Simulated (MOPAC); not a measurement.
Frequency calculation of B₂NH₄ (part 1 of 2)

B₂NH₄, multiplicity 2, computed with PM6-DH2, unrestricted, dispersion DH2 (MOPAC 23.2.5).

The geometry was optimised with PM6-DH2.

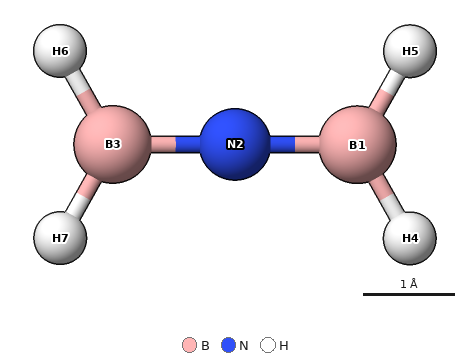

*The structure as given in the input (ball-and-stick view, seen on its broad side; atoms are numbered from 1 in the order of the input).*

Bond lengths as drawn: B–H 1.19 Å and B–N 1.36 Å.

### Input (job.mop)
```
PM6-DH2 FORCE UHF THERMO(200,600,200) AUX(PRECISION=9) THREADS=1
PM6-DH2 frequencies
B[N]B
B     -1.114858 +1     0.204984 +1    -0.740356 +1
N      0.008474 +1    -0.014807 +1    -0.005256 +1
B      1.132317 +1    -0.237823 +1     0.728109 +1
H     -1.388807 +1    -0.544068 +1    -1.626700 +1
H     -1.806105 +1     1.142528 +1    -0.485561 +1
H      1.409571 +1     0.509670 +1     1.614787 +1
H      1.820524 +1    -1.177124 +1     0.471431 +1
```

Launch command:
```bash
mopac job.mop
```

### The program's output
```
MOPAC v23.2.5
PM6-DH2 CALCULATION RESULTS

 *  PM6-DH2    - CORRECT DISPERSION AND HYDROGEN BOND TERMS USING PM6-DH2
 *  UHF        - UNRESTRICTED HARTREE-FOCK CALCULATION
 *  FORCE      - FORCE CALCULATION SPECIFIED
 *  THREADS=1  - MULTI-THREADING NOT USED
 *  AUX        - OUTPUT AUXILIARY INFORMATION
 *  THERMO     - THERMODYNAMIC QUANTITIES TO BE CALCULATED
PM6-DH2 FORCE UHF THERMO(200,600,200) AUX(PRECISION=9) THREADS=1
 PM6-DH2 frequencies
 B[N]B
   ATOM   CHEMICAL          X               Y               Z
  NUMBER   SYMBOL      (ANGSTROMS)     (ANGSTROMS)     (ANGSTROMS)

     1       B         -1.11485800  *   0.20498400  *  -0.74035600  *
     2       N          0.00847400  *  -0.01480700  *  -0.00525600  *
     3       B          1.13231700  *  -0.23782300  *   0.72810900  *
     4       H         -1.38880700  *  -0.54406800  *  -1.62670000  *
     5       H         -1.80610500  *   1.14252800  *  -0.48556100  *
     6       H          1.40957100  *   0.50967000  *   1.61478700  *
     7       H          1.82052400  *  -1.17712400  *   0.47143100  *

          CARTESIAN COORDINATES

    NO.       ATOM           X           Y           Z

     1         B         -1.1149      0.2050     -0.7404
     2         N          0.0085     -0.0148     -0.0053
     3         B          1.1323     -0.2378      0.7281
     4         H         -1.3888     -0.5441     -1.6267
     5         H         -1.8061      1.1425     -0.4856
     6         H          1.4096      0.5097      1.6148
     7         H          1.8205     -1.1771      0.4714

           Empirical Formula: H4 N B2  =     7 atoms

      MOLECULAR POINT GROUP   :   D2h

          UHF CALCULATION, NO. OF ALPHA ELECTRONS =    8
                           NO. OF BETA  ELECTRONS =    7

          HEAT OF FORMATION =      18.262781 KCALS/MOLE

          CARTESIAN COORDINATE DERIVATIVES

   NUMBER  ATOM         X            Y            Z

     1       B     -0.018718     0.013986     0.018468
     2       N     -0.005195    -0.001100    -0.000301
     3       B      0.012687     0.021169     0.008669
     4       H      0.017469    -0.019932    -0.004463
     5       H     -0.010572     0.004547    -0.012482
     6       H      0.014612    -0.018436    -0.000569
     7       H     -0.010278    -0.000235    -0.009324

 DIPOLE           X         Y         Z       TOTAL
 POINT-CHG.     0.000     0.004    -0.000     0.004
 HYBRID        -0.000    -0.001     0.000     0.001
 SUM            0.000     0.002     0.000     0.002

          GRADIENT NORM =   0.05794

          MOLECULAR WEIGHT =   39.66

          ROTATIONAL CONSTANTS IN CM(-1)

          A =    3.87055989   B =    0.30508028   C =    0.28279054

           PRINCIPAL MOMENTS OF INERTIA IN UNITS OF 10**(-40)*GRAM-CM**2

          A =        7.2322   B =       91.7554   C =       98.9876

          ORIENTATION OF MOLECULE IN FORCE CALCULATION

    NO.       ATOM         X         Y         Z

     1          B      -1.3604   -0.0013    0.0000
     2          N       0.0000   -0.0013    0.0000
     3          B       1.3604    0.0024    0.0000
     4          H      -1.9445    1.0309    0.1225
     5          H      -1.9450   -1.0332   -0.1227
     6          H       1.9477   -1.0282   -0.1217
     7          H       1.9417    1.0364    0.1216

    FIRST DERIVATIVES WILL BE USED IN THE CALCULATION OF SECOND DERIVATIVES

          ESTIMATED TIME TO COMPLETE CALCULATION =        0.33 SECONDS

    FOR POINT-GROUP D2h  THERE ARE   8 UNIQUE SYMMETRY FUNCTIONS.

 STEP:   1 TIME =     0.01 SECS, INTEGRAL =      0.01 TIME LEFT: 172799.98
 STEP:   2 TIME =     0.00 SECS, INTEGRAL =      0.01 TIME LEFT: 172799.98
 STEP:   3 TIME =     0.00 SECS, INTEGRAL =      0.01 TIME LEFT: 172799.98
 STEP:   4 TIME =     0.00 SECS, INTEGRAL =      0.01 TIME LEFT: 172799.98
 STEP:   5 TIME =     0.00 SECS, INTEGRAL =      0.01 TIME LEFT: 172799.98
 STEP:   6 TIME =     0.01 SECS, INTEGRAL =      0.02 TIME LEFT: 172799.98
 STEP:   7                       INTEGRAL =      0.02 TIME LEFT: 172799.98
 STEP:   8                       INTEGRAL =      0.02 TIME LEFT: 172799.98
 STEP:   9                       INTEGRAL =      0.02 TIME LEFT: 172799.98
 STEP:  10 TIME =     0.01 SECS, INTEGRAL =      0.02 TIME LEFT: 172799.97
 STEP:  11 TIME =     0.01 SECS, INTEGRAL =      0.03 TIME LEFT: 172799.96
 STEP:  12 TIME =     0.01 SECS, INTEGRAL =      0.04 TIME LEFT: 172799.95
 STEP:  13                       INTEGRAL =      0.04 TIME LEFT: 172799.95
 STEP:  14                       INTEGRAL =      0.04 TIME LEFT: 172799.95
 STEP:  15                       INTEGRAL =      0.04 TIME LEFT: 172799.95
 STEP:  16                       INTEGRAL =      0.04 TIME LEFT: 172799.95
 STEP:  17                       INTEGRAL =      0.04 TIME LEFT: 172799.95
 STEP:  18                       INTEGRAL =      0.04 TIME LEFT: 172799.95
 STEP:  19                       INTEGRAL =      0.04 TIME LEFT: 172799.95
 STEP:  20                       INTEGRAL =      0.04 TIME LEFT: 172799.95
 STEP:  21                       INTEGRAL =      0.04 TIME LEFT: 172799.95

(To convert to Hartree/Bohr^2, multiply by (10^(-21) x N x a0^2)/(4.184 x 627.51) =  0.0642)

           FORCE MATRIX IN MILLIDYNES/ANGSTROM

                  B  1       N  2       B  3       H  4       H  5       H  6
 ------------------------------------------------------------------------------
     B    1  10.554325
     N    2   4.705828  11.265004
     B    3   1.046849   4.698533  10.554325
     H    4   4.108277   0.566475   0.043459   4.496978
     H    5   4.106298   0.572081   0.043562   0.294222   4.496978
     H    6   0.043562   0.572457   4.106298   0.007962   0.023303   4.496978
     H    7   0.043493   0.572304   4.104722   0.023303   0.007962   0.294222

                  H  7
 ------------------
     H    7   4.496978

          HEAT OF FORMATION =      18.262781 KCALS/MOLE

          ZERO POINT ENERGY      28.740 KCAL/MOL

           NORMAL COORDINATE ANALYSIS (Total motion = 1 Angstrom)

   Root No.       1         2         3         4         5         6         7         8

                 1 B2u     1 B3u     1 Au      1 B3g     2 B2u     2 B3u     1 B2g     1 Ag

                 112.6     203.6     353.7     712.1     794.8     927.7     961.0     993.9

           1    0.0001   -0.0000    0.0000    0.0001    0.0001   -0.0000    0.0000   -0.0854
           2   -0.0529    0.0088   -0.0000   -0.0507   -0.0494    0.0066   -0.0069   -0.0001
           3   -0.0063   -0.0748    0.0000   -0.0060   -0.0059   -0.0558    0.0584   -0.0000
           4   -0.0002    0.0000   -0.0000   -0.0000   -0.0001    0.0000   -0.0000    0.0000
           5    0.1198   -0.0194   -0.0000   -0.0000    0.0551   -0.0029    0.0000   -0.0000
           6    0.0142    0.1643   -0.0000    0.0000    0.0065    0.0245   -0.0000    0.0000
           7    0.0001   -0.0000   -0.0000   -0.0001    0.0001   -0.0000   -0.0000    0.0854
           8   -0.0529    0.0088    0.0000    0.0507   -0.0494    0.0066    0.0069    0.0001
           9   -0.0063   -0.0748   -0.0000    0.0060   -0.0058   -0.0558   -0.0584    0.0000
          10   -0.1394   -0.0000    0.0000    0.2098    0.1978    0.0000   -0.0000   -0.1966
          11   -0.1328    0.0200   -0.0294    0.0791    0.0736   -0.0253    0.0259   -0.0652
          12   -0.0156   -0.1687    0.2483    0.0093    0.0087    0.2142   -0.2191   -0.0077
          13    0.1398   -0.0000   -0.0000   -0.2101   -0.1980    0.0000   -0.0000   -0.1968
          14   -0.1324    0.0202    0.0294    0.0785    0.0730   -0.0253    0.0259    0.0647
          15   -0.0158   -0.1710   -0.2482    0.0093    0.0086    0.2143   -0.2191    0.0077
          16   -0.1394   -0.0000    0.0000   -0.2098    0.1978    0.0000    0.0000    0.1966
          17   -0.1328    0.0202   -0.0294   -0.0791    0.0736   -0.0254   -0.0259    0.0652
          18   -0.0158   -0.1710    0.2482   -0.0093    0.0087    0.2143    0.2191    0.0077
          19    0.1398   -0.0000   -0.0000    0.2101   -0.1980    0.0000    0.0000    0.1968
          20   -0.1324    0.0200    0.0294   -0.0785    0.0730   -0.0253   -0.0259   -0.0647
          21   -0.0156   -0.1687   -0.2483   -0.0093    0.0087    0.2142    0.2191   -0.0077

   Root No.       9        10        11        12        13        14        15

                 1 B1u     2 Ag      2 B1u     3 B1u     3 Ag      2 B3g     3 B2u

                1072.2    1117.7    1449.3    2809.5    2810.4    2892.2    2893.6

           1   -0.0332   -0.0859   -0.1443   -0.0208    0.0220    0.0000    0.0000
           2   -0.0000   -0.0001   -0.0000   -0.0001    0.0000   -0.0353   -0.0356
           3    0.0000    0.0000   -0.0000   -0.0000   -0.0000   -0.0042   -0.0042
           4   -0.0043    0.0000    0.2556   -0.0026   -0.0000    0.0000    0.0000
           5   -0.0000    0.0000    0.0003   -0.0000   -0.0000   -0.0000   -0.0016
           6   -0.0000   -0.0000    0.0000    0.0000   -0.0000    0.0000   -0.0002
           7   -0.0332    0.0859   -0.1443   -0.0208   -0.0220   -0.0000    0.0000
           8   -0.0000    0.0001   -0.0004    0.0000   -0.0000    0.0353   -0.0356
           9   -0.0000   -0.0000    0.0000    0.0000    0.0000    0.0042   -0.0042
          10    0.1924    0.1539   -0.1138    0.1204   -0.1202   -0.1215   -0.1208
          11    0.1294    0.1375    0.0006   -0.2050    0.2052    0.1965    0.1963
          12    0.0154    0.0162    0.0001   -0.0244    0.0243    0.0233    0.0232
          13    0.1927    0.1543   -0.1141    0.1199   -0.1196    0.1210    0.1203
          14   -0.1289   -0.1371   -0.0004    0.2052   -0.2055    0.1969    0.1966
          15   -0.0153   -0.0162   -0.0001    0.0244   -0.0243    0.0233    0.0233
          16    0.1924   -0.1539   -0.1141    0.1205    0.1202    0.1215   -0.1208
          17    0.1294   -0.1375    0.0001   -0.2049   -0.2052   -0.1965    0.1963
          18    0.0152   -0.0162    0.0001   -0.0242   -0.0243   -0.0233    0.0233
          19    0.1927   -0.1543   -0.1138    0.1199    0.1196   -0.1210    0.1203
          20   -0.1289    0.1371   -0.0009    0.2054    0.2055   -0.1969    0.1966
          21   -0.0152    0.0162   -0.0001    0.0242    0.0243   -0.0233    0.0232

           MASS-WEIGHTED COORDINATE ANALYSIS (NORMAL COORDINATES)

   Root No.       1         2         3         4         5         6         7         8

                 1 B2u     1 B3u     1 Au      1 B3g     2 B2u     2 B3u     1 B2g     1 Ag

                 112.6     203.6     353.7     712.1     794.8     927.7     961.0     993.9

           1    0.0004   -0.0000    0.0000    0.0004    0.0004   -0.0001    0.0001   -0.4881
           2   -0.2698    0.0368   -0.0000   -0.3274   -0.3088    0.0422   -0.0436   -0.0007
           3   -0.0319   -0.3112    0.0003   -0.0387   -0.0366   -0.3569    0.3689   -0.0000
           4   -0.0009    0.0001   -0.0000   -0.0000   -0.0005    0.0000   -0.0000    0.0000
           5    0.6955   -0.0921   -0.0000   -0.0000    0.3924   -0.0211    0.0000   -0.0000
           6    0.0823    0.7785   -0.0000    0.0000    0.0464    0.1784   -0.0000    0.0000
           7    0.0004   -0.0000   -0.0000   -0.0004    0.0004   -0.0001   -0.0001    0.4881
           8   -0.2698    0.0368    0.0000    0.3274   -0.3088    0.0422    0.0436    0.0007
           9   -0.0320   -0.3112   -0.0003    0.0387   -0.0365   -0.3569   -0.3689    0.0000
          10   -0.2171   -0.0000    0.0001    0.4135    0.3777    0.0001   -0.0001   -0.3432
          11   -0.2068    0.0254   -0.0588    0.1559    0.1404   -0.0495    0.0500   -0.1138
          12   -0.0242   -0.2144    0.4967    0.0184    0.0166    0.4181   -0.4225   -0.0134
          13    0.2176   -0.0000   -0.0001   -0.4140   -0.3781    0.0001   -0.0001   -0.3435
          14   -0.2061    0.0257    0.0587    0.1548    0.1394   -0.0495    0.0500    0.1129
          15   -0.0246   -0.2173   -0.4964    0.0184    0.0165    0.4183   -0.4225    0.0134
          16   -0.2171   -0.0000    0.0001   -0.4135    0.3777    0.0001    0.0001    0.3432
          17   -0.2067    0.0257   -0.0587   -0.1559    0.1404   -0.0495   -0.0500    0.1138
          18   -0.0246   -0.2173    0.4964   -0.0184    0.0165    0.4183    0.4225    0.0134
          19    0.2176   -0.0000   -0.0001    0.4140   -0.3781    0.0001    0.0001    0.3435
          20   -0.2062    0.0254    0.0588   -0.1548    0.1394   -0.0495   -0.0500   -0.1129
          21   -0.0243   -0.2144   -0.4966   -0.0184    0.0166    0.4181    0.4225   -0.0134

   Root No.       9        10        11        12        13        14        15

                 1 B1u     2 Ag      2 B1u     3 B1u     3 Ag      2 B3g     3 B2u

                1072.2    1117.7    1449.3    2809.5    2810.4    2892.2    2893.6
```

Time and hardware: the MOPAC run behind this (7 atoms in its input) took 0.12 s of wall time on one thread of Arm Neoverse N1. The host was shared with other jobs, which can slow a run.
